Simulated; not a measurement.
Band-structure calculation of Mg3Cd2S5

The run: band-structure calculation of Mg3Cd2S5 (I4/mmm, 10 atoms in the cell). Method and program: DFT PBE, scalar-relativistic, plane waves, PAW, no spin polarisation.

The structure was made by a generator, so it may or may not be a known phase. Figures and captions count atoms from 1; the log counts them from 0 in places.

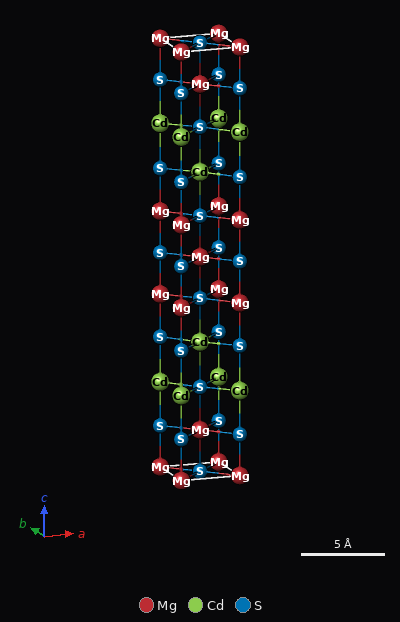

**Figure 1.** The input geometry (ball-and-stick view of the cell 2 times as large as that of the calculation, set on its symmetry axes, seen slightly off an axis). An atom can appear more than once, as a periodic image. Near neighbours in the periodic cell (some may lie outside the picture): Mg has 6 S at 2.58 to 2.67 Å; Cd has 6 S at 2.67 to 2.81 Å; S has 5 Cd at 2.67 to 2.81 Å and 1 Mg at 2.67 Å; S has 1 Cd at 2.74 Å and 5 Mg at 2.58 to 2.67 Å; S has 6 Mg at 2.59 to 2.67 Å.

## Input file
```yaml
crystal:
  lattice:
    - [-1.8903258466, 1.8903258466, 13.3942276086]
    - [1.8903258466, -1.8903258466, 13.3942276086]
    - [1.8903258466, 1.8903258466, -13.3942276086]
  atoms:
    - { symbol: Mg, position: [0.5967511825, 0.5967511825, 0.0] }
    - { symbol: Mg, position: [0.4032488175, 0.4032488175, 0.0] }
    - { symbol: Mg, position: [0.0, 0.0, 0.0] }
    - { symbol: Cd, position: [0.1983874664, 0.1983874664, 0.0] }
    - { symbol: Cd, position: [0.8016125336, 0.8016125336, 0.0] }
    - { symbol: S, position: [0.6966067092, 0.6966067092, 0.0] }
    - { symbol: S, position: [0.3033932908, 0.3033932908, 0.0] }
    - { symbol: S, position: [0.9037803006, 0.9037803006, 0.0] }
    - { symbol: S, position: [0.5, 0.5, 0.0] }
    - { symbol: S, position: [0.0962196994, 0.0962196994, 0.0] }
basis:
  ecutwfc: 420
kpoints:
  mp_grid: { grid: [10, 10, 10] }
  band_path:
    path:
      - [[0.0, 0.0, 0.0], [0.0, 0.0, 0.5], [0.25, 0.25, 0.25], [0.0, 0.5, 0.0], [0.0, 0.0, 0.0], [0.5, 0.5, -0.5], [0.25497941, 0.74502059, -0.25497941]]
      - [[-0.25497941, 0.25497941, 0.25497941], [0.0, 0.0, 0.0]]
      - [[0.0, 0.0, 0.5], [-0.00995882, 0.00995882, 0.5]]
      - [[0.5, 0.5, -0.00995882], [0.5, 0.5, -0.5]]
    npoints: 14
hamiltonian:
  xc: pbe
scf:
  occupations: { method: gaussian, width: 0.02 }
  n_extra_bands: 25
output:
  forces: true
  stress: true
  eigenvalues: true
  populations: true
  dos: { projected: true, de: 0.02, nscf_kmesh: { grid: [15, 15, 15] } }
  bader: true
```

Launched with:
```bash
dft run input.yaml --threads 4 --pin off --max-ram 8192MiB --backend cpu --events-out ev --progress --plain --runs-dir out
```

## The program's output
```
basis.fft_grid_basis auto: the FFT boxes are laid along the combinations [[1, 0, 1], [0, 1, 1], [0, 0, 1]] of the cell's own vectors, 3.781, 3.781 and 13.658 Å long. The dense box has 27×27×96 points. Along the cell's own vectors, as sized, it would have 96×96×96, 12.64 times as many. Of the 16 symmetry operations that the crystal satisfies within crystal.symmetry.tolerance (time reversal apart; of a slab, those that keep its plane) the dense box along the cell's own vectors carries 16, and the one as laid loses 12 of those. basis.fft_grid_basis: typed keeps the cell's own vectors: state it where this run's energies or levels are differenced outside the engine with another run's, or held beside a run that keeps those vectors.
scf.n_extra_bands = 25 over 50 filled bands (N_el = 100.0): the run solves 75 bands
Engine: dft, x86_64-unknown-linux-gnu
Pseudopotentials: kind: paw
Pseudopotential: Mg, paw, valence charge 10, recommended cutoff 420 eV (normal), Mg.paw
Pseudopotential: Cd, paw, valence charge 20, recommended cutoff 420 eV (normal), Cd.paw
Pseudopotential: S, paw, valence charge 6, recommended cutoff 420 eV (normal), S.paw
Functional definition: PBE
  parameter kappa = 0.804
  parameter beta = 0.06672455060314922
  exchange = pbe_x(kappa = kappa, mu = beta*pi^2/3)
  correlation = pbe_c(beta = beta)
Crystal: 10 atoms, lattice volume = 191.448 Å³
Basis set: ecut = 420 eV, 3729 PW (Γ), FFT grids on a1+a3, a2+a3, a3, exchange–correlation on 54×54×192 points (8 copies of the dense FFT grid, shifted against one another)
Bands: 75, of which v1, the nominal top of the filled ones, is band 50 counted from 1 (49 counted from 0)
Symmetry: 16 space group operations
Space group: I4/mmm (ITA 139), of the structure as read, at distance tolerance 5.8e-5 Å
k-points: 102 of 1000
Non-local potential: Mg, projectors of the file, l = 0: 3, l = 1: 2, l = 2: 1
Non-local potential: Cd, projectors of the file, l = 0: 3, l = 1: 2, l = 2: 2, l = 3: 1
Non-local potential: S, projectors of the file, l = 0: 2, l = 1: 2, l = 2: 2
PAW form: soft (Blöchl's): semilocal exchange-correlation on the pseudo side does not see the compensation charge
PAW one-centre angular grid: Mg, 110 points (default); XC on 64 Gauss nodes
PAW one-centre angular grid: Cd, 590 points (default); XC on 64 Gauss nodes
PAW one-centre angular grid: S, 110 points (default); XC on 64 Gauss nodes
Initial density: superposition of atomic densities (neutral atoms: chi_scale 0, normalization atom), corrected by the library's trained network
Initial wavefunctions: pseudopotential atomic-orbital guess
Functional: x = pbe(κ = 0.804, μ = 0.2195149727645171), c = pbe(β = 0.06672455060314922)
SCF iter   1: F=—  HF=-26801.202466 eV  |F-HF|=—  |Δ(HF+E_count)|=         —  Δρ=1.41e-3  dr2=7.19e-2  ethr=1.77e-3  ⟨swp⟩=6.0  Hψ=31070  notcnv=0  defer=587
preconditioner: auto → Resta (q_TF=auto, 2.448 Å⁻¹)  ε∞=3.5  [insulator: Δε(μ)=0.967 eV  Ē_g=13.042 eV  σ=0.020 eV  W_gap=1.00  n_scr=54 (ndim 8)  ℏωp=20.8 eV  f_vac=0.000  D(μ)=0.00/eV (n_scr^D=0)  ε∞_Penn≈3.5]
SCF iter   2: F=—  HF=-26801.194985 eV  |F-HF|=—  |Δ(HF+E_count)|=   7.48e-3  Δρ=1.05e-3  dr2=2.58e-2  ethr=7.19e-5  ⟨swp⟩=1.3  Hψ=8929  notcnv=0  defer=1713
SCF iter   3: F=—  HF=-26801.189567 eV  |F-HF|=—  |Δ(HF+E_count)|=   5.42e-3  Δρ=4.10e-4  dr2=1.08e-3  ethr=2.58e-5  ⟨swp⟩=2.0  Hψ=7033  notcnv=0  defer=1821
SCF iter   4: F=—  HF=-26801.189375 eV  |F-HF|=—  |Δ(HF+E_count)|=   1.92e-4  Δρ=1.68e-4  dr2=6.02e-5  ethr=1.08e-6  ⟨swp⟩=2.0  Hψ=8228  notcnv=0  defer=1821
SCF iter   5: F=—  HF=-26801.189203 eV  |F-HF|=—  |Δ(HF+E_count)|=   1.72e-4  Δρ=6.49e-5  dr2=6.01e-6  ethr=6.02e-8  ⟨swp⟩=2.0  Hψ=11744  notcnv=0  defer=1930
SCF iter   6: F=—  HF=-26801.189202 eV  |F-HF|=—  |Δ(HF+E_count)|=   9.35e-7  Δρ=1.02e-5  dr2=1.29e-7  ethr=6.01e-9  ⟨swp⟩=2.0  Hψ=10230  notcnv=0  defer=1932
SCF iter   7: F=-26801.189203 eV  HF=-26801.189203 eV  |F-HF|=1.99e-9  |Δ(HF+E_count)|=   1.48e-7  Δρ=1.82e-6  dr2=9.95e-9  ethr=1.00e-10  ⟨swp⟩=12.4  Hψ=41833  notcnv=0
SCF 1 converged in 7 iterations: F = -26801.189203 eV  dr2 = 9.95e-9
  greatest PAW one-centre occupation: 1.000 electrons in one spin orbital (limit 2), on the Cd atom at site 4 (counted from 0), in its partial waves of l = 0
```

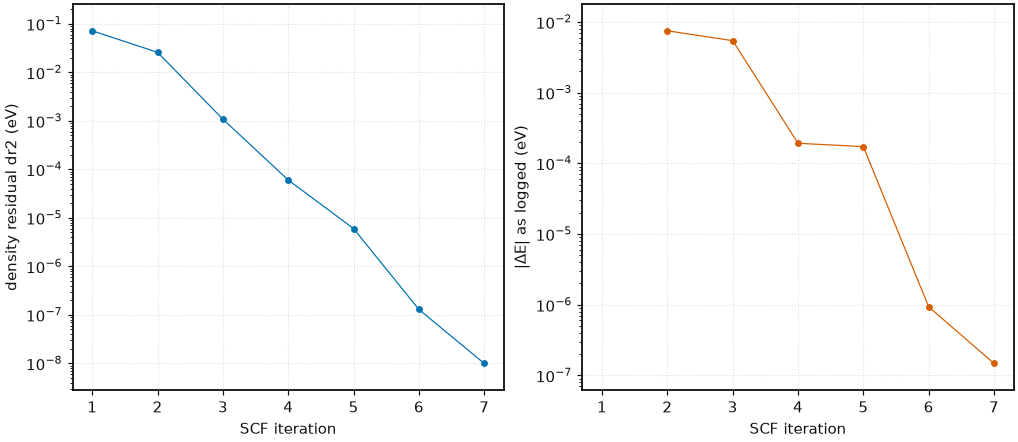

**Figure 2.** Convergence of the self-consistent field: density residual dr2 and size of the energy change against the SCF iteration. The residual falls at every step.

```
NSCF: frozen V_eff on 130 k-points
NSCF: frozen V_eff on 288 k-points
SCF converged after 7 iterations
Free energy (F): -26801.189203 eV
Harris-Foulkes:  -26801.189203 eV  (|F-HF|=1.99e-9)
Internal energy: -26801.189203 eV  (E = F + TS)
E sigma→0 (E₀):  -26801.189203 eV
Fermi energy:    8.321480 eV
--- Per-component energies (eV) ---
  E_band       = -1926.634219
  E_kinetic    = 1776.510670
  E_local      = -13860.302817  (includes V_loc(G=0)·N_el)
  E_nonlocal   = 496.372127
  E_hartree    = 5926.841772
  E_xc         = -929.434125
  E_vxc        = -997.342623  (∫ρ·V_xc dr)
  E_paw        = -12048.986163  (= ΣΔE_a)
  E_vpaw       = -1195.555028  (= ΣTr[D̂ρ^β])
  E_aug_tail   = 0.000023  (compensation charges beyond the density's cutoff)
  E_ewald      = -8162.190690
  E_smearing   = -0.000000  (= −TS)
  E_closure    = 0.000000  (closes the sum)
  Σ components = -26801.189203   (vs F -26801.189203, Δ=0.00e0)
--- Forces (eV/Å), atoms counted from 1 ---
  atom   1  Mg     0.00000000    -0.00000000     0.00101194
  atom   2  Mg     0.00000000    -0.00000000    -0.00101194
  atom   3  Mg     0.00000000     0.00000000     0.00000000
  atom   4  Cd     0.00000000     0.00000000    -0.00178924
  atom   5  Cd     0.00000000     0.00000000     0.00178924
  atom   6  S      0.00000000    -0.00000000    -0.00038373
  atom   7  S      0.00000000     0.00000000     0.00038373
  atom   8  S      0.00000000    -0.00000000    -0.00464510
  atom   9  S     -0.00000000     0.00000000     0.00000000
  atom  10  S      0.00000000     0.00000000     0.00464510
  max |Σ_I F_I| component: 1.73e-18 eV/Å
--- Stress (GPa, compression-positive) ---
       -0.024993       0.000000      -0.000000
        0.000000      -0.024993      -0.000000
       -0.000000       0.000000       0.030728
  P = ⅓ Tr σ = -0.0064 GPa (-0.064 kbar)
--- Band table (eV; the first three rows and the last of 102) ---
  k-point 0: bands = ["-93.8519", "-93.8519", "-67.4294", "-67.4294", "-67.2786", "-54.9328", "-54.9319", "-54.9270", "-54.9270", "-54.9267", "-54.9267", "-34.1833", "-34.1833", "-34.1833", "-34.1833", "-34.1810", "-34.1810", "-34.0354", "-34.0354", "-34.0252", "-5.0964", "-4.6885", "-4.6036", "-4.0731", "-3.5609", "-0.0724", "0.0067", "0.1037", "0.1122", "0.1545", "0.1661", "0.1661", "0.2986", "0.2986", "0.4484", "3.6636", "4.0207", "5.5124", "5.5301", "5.7590", "5.7590", "5.9480", "5.9480", "6.5135", "6.5135", "6.7505", "6.7505", "7.2499", "7.3584", "7.3584", "8.9705", "9.5378", "10.4473", "12.2061", "12.2297", "12.2662", "12.9952", "14.3142", "14.5536", "14.6557", "14.6914", "15.8136", "15.8136", "16.3074", "16.7744", "16.7744", "17.0434", "17.0434", "17.1383", "17.7339", "18.1321", "18.4314", "18.4534", "18.8588", "18.8588"]
  k-point 1: bands = ["-93.8519", "-93.8519", "-67.4294", "-67.4294", "-67.2786", "-54.9327", "-54.9320", "-54.9271", "-54.9271", "-54.9268", "-54.9268", "-34.1835", "-34.1835", "-34.1835", "-34.1835", "-34.1810", "-34.1810", "-34.0356", "-34.0356", "-34.0252", "-4.9735", "-4.5844", "-4.5010", "-4.0128", "-3.5344", "-0.0480", "0.0095", "0.0278", "0.0574", "0.0982", "0.1540", "0.1569", "0.2749", "0.2949", "0.4463", "3.7647", "3.9297", "4.8525", "4.9936", "5.5224", "5.6325", "5.7800", "5.8389", "6.3164", "6.5047", "6.6125", "6.9705", "7.1679", "7.1727", "7.2191", "9.7841", "10.3844", "11.0902", "12.5955", "12.6195", "12.8568", "13.5106", "14.2334", "14.2978", "14.5484", "14.7077", "15.2164", "16.0418", "16.0649", "16.2581", "16.2827", "16.2934", "16.6339", "16.6598", "16.9801", "17.1218", "17.8361", "18.2314", "18.4620", "19.1028"]
  k-point 2: bands = ["-93.8519", "-93.8519", "-67.4294", "-67.4294", "-67.2785", "-54.9326", "-54.9321", "-54.9274", "-54.9273", "-54.9272", "-54.9271", "-34.1840", "-34.1840", "-34.1840", "-34.1840", "-34.1809", "-34.1809", "-34.0362", "-34.0361", "-34.0251", "-4.6605", "-4.3360", "-4.2322", "-3.8723", "-3.4795", "-0.1477", "-0.1191", "0.0233", "0.0562", "0.0918", "0.1281", "0.1294", "0.2525", "0.2865", "0.4887", "3.8402", "3.9928", "4.1720", "4.3757", "4.9402", "4.9621", "5.5564", "5.8106", "5.8267", "5.8609", "5.9632", "6.6862", "6.7480", "7.2779", "7.4898", "11.4345", "11.7101", "12.2350", "13.1520", "13.1751", "14.0032", "14.0268", "14.1309", "14.3808", "14.5115", "14.5649", "14.6884", "14.7172", "14.8174", "14.9108", "14.9328", "14.9838", "16.6714", "16.8228", "16.8317", "17.0096", "17.3288", "17.4964", "18.9069", "19.6771"]
  k-point 101: bands = ["-93.8519", "-93.8519", "-67.4294", "-67.4294", "-67.2786", "-54.9328", "-54.9319", "-54.9270", "-54.9270", "-54.9267", "-54.9267", "-34.1833", "-34.1833", "-34.1833", "-34.1833", "-34.1810", "-34.1810", "-34.0354", "-34.0354", "-34.0252", "-5.0567", "-4.8492", "-4.4394", "-4.1113", "-3.5677", "-0.0724", "0.0067", "0.1001", "0.1037", "0.1545", "0.1661", "0.1661", "0.2986", "0.2986", "0.4721", "3.4759", "4.5130", "4.7252", "5.7049", "5.7049", "6.1950", "6.1950", "6.2037", "6.2037", "6.5464", "6.5603", "6.9018", "6.9018", "7.3241", "7.3241", "8.8397", "10.0491", "11.0497", "11.4378", "11.5817", "12.2235", "13.0417", "14.0193", "15.1653", "15.3589", "15.7051", "15.7999", "15.7999", "15.9280", "16.3943", "16.5784", "16.5784", "16.8527", "17.7294", "17.7294", "17.7346", "17.9239", "17.9239", "18.4259", "18.6206"]
--- Löwdin populations: 10 sites ---
  site symbol       q [e]
     0     Mg      8.5680
     1     Mg      8.5680
     2     Mg      8.5644
     3     Cd     18.7228
     4     Cd     18.7228
     5      S      7.1179
     6      S      7.1179
     7      S      7.2606
     8      S      7.2926
     9      S      7.2606
  spilling = 0.008043 (of n_electrons = 100.000000)
--- Bader charges: 10 sites ---
  site symbol  charge [e]  shift [e]
     0     Mg      1.6675     0.0005
     1     Mg      1.6675     0.0005
     2     Mg      1.6671     0.0006
     3     Cd      0.9345     0.0014
     4     Cd      0.9345     0.0014
     5      S     -1.0513     0.0012
     6      S     -1.0513     0.0012
     7      S     -1.5510     0.0003
     8      S     -1.6665     0.0006
     9      S     -1.5510     0.0003
  estimated error of the sums over rays = 3.9e-4 e
```

## File bader_charges.tsv
```
# site	symbol	x_ang	y_ang	z_ang	partial_charge_e	electrons	volume_ang3	relative_density_drop	shared_charge_e	partial_wave_shift_e
# quadrature_error_electrons = 3.9e-4
0	Mg	0.0000	0.0000	15.9860	1.66750	10.33250	6.22	-	1.66750	0.00052
1	Mg	0.0000	0.0000	10.8024	1.66750	10.33250	6.22	-	1.66750	0.00052
2	Mg	0.0000	0.0000	0.0000	1.66714	10.33286	6.09	-	1.66714	0.00059
3	Cd	0.0000	0.0000	5.3145	0.93450	47.06550	16.63	-	0.93450	0.00142
4	Cd	0.0000	0.0000	21.4740	0.93451	47.06549	16.63	-	0.93451	0.00142
5	S	0.0000	0.0000	18.6610	-1.05131	17.05131	24.44	-	-1.05131	0.00120
6	S	0.0000	0.0000	8.1274	-1.05132	17.05132	24.44	-	-1.05132	0.00120
7	S	0.0000	0.0000	24.2109	-1.55099	17.55099	29.98	-	-1.55099	0.00031
8	S	0.0000	0.0000	13.3942	-1.66652	17.66652	30.82	-	-1.66652	0.00059
9	S	0.0000	0.0000	2.5776	-1.55100	17.55100	29.98	-	-1.55100	0.00031
```

## File populations.tsv
```
# site	symbol	l	j	q
# orbitals = lowdin
# n_electrons = 100.000000
# spilling = 0.008043
0	Mg	0_2S	-	1.998656
0	Mg	0_3S	-	0.569417
0	Mg	1_2P	-	5.999911
1	Mg	0_2S	-	1.998656
1	Mg	0_3S	-	0.569417
1	Mg	1_2P	-	5.999911
2	Mg	0_2S	-	1.998471
2	Mg	0_3S	-	0.565980
2	Mg	1_2P	-	5.999908
3	Cd	0_4S	-	1.997183
3	Cd	0_5S	-	0.746905
3	Cd	1_4P	-	5.999115
3	Cd	2_4D	-	9.979580
4	Cd	0_4S	-	1.997183
4	Cd	0_5S	-	0.746905
4	Cd	1_4P	-	5.999115
4	Cd	2_4D	-	9.979580
5	S	0_3S	-	1.893489
5	S	1_3P	-	5.224453
6	S	0_3S	-	1.893489
6	S	1_3P	-	5.224453
7	S	0_3S	-	1.870751
7	S	1_3P	-	5.389884
8	S	0_3S	-	1.862895
8	S	1_3P	-	5.429713
9	S	0_3S	-	1.870751
9	S	1_3P	-	5.389884
```

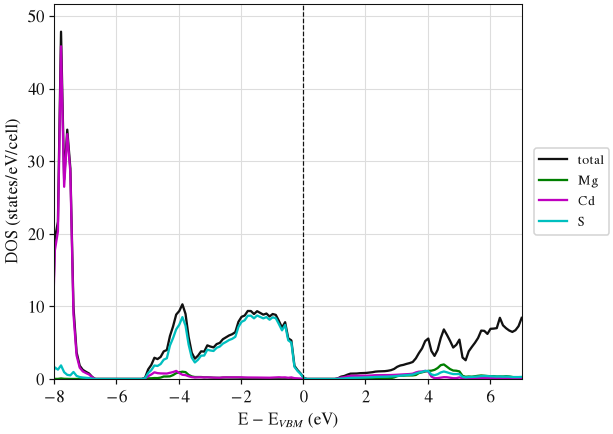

**Figure 3.** Density of states (projected on Löwdin-orthogonalised atomic shells), with energies from the valence-band top. There is a gap of 1.04 eV on the k-point mesh.

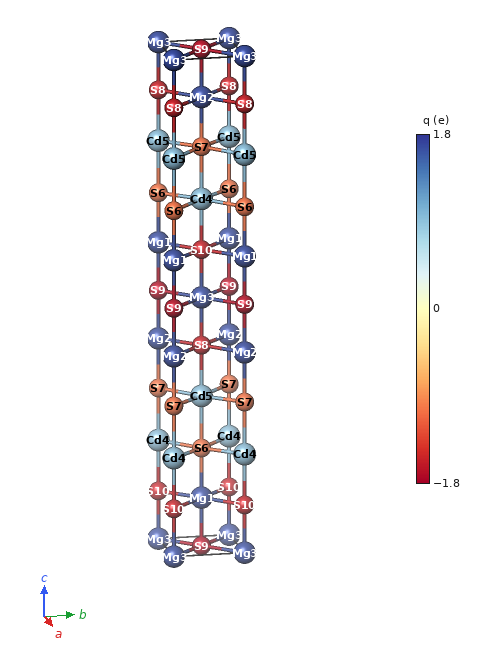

**Figure 4.** Bader charges, as the colour of each atom (ball-and-stick view of the cell 2 times as large as that of the calculation, set on its symmetry axes, seen slightly off an axis; atoms are numbered from 1 in the order of the input). By element: Mg +1.67, Cd +0.93 and S −1.67 to −1.05 e.

## Summary

- outcome: converged
- space group (tolerance 0.01 Å): I4/mmm (139)
- electrons treated: 100
- free energy: −26801.1892 eV
- Fermi energy: 8.321 eV
- gap on the k-point mesh: 1.04 eV
- gap on the band path: 1.02 eV
- pressure: −0.01 GPa
- largest force (length of the vector): 0.005 eV/Å
- hardware: 4 threads of Intel Xeon @ 2.50GHz (Skylake/Cascade Lake), 189 GiB of memory available, shared host
- wall time: 2.9 min (CPU time 11 min)
- peak memory: 2.4 GiB
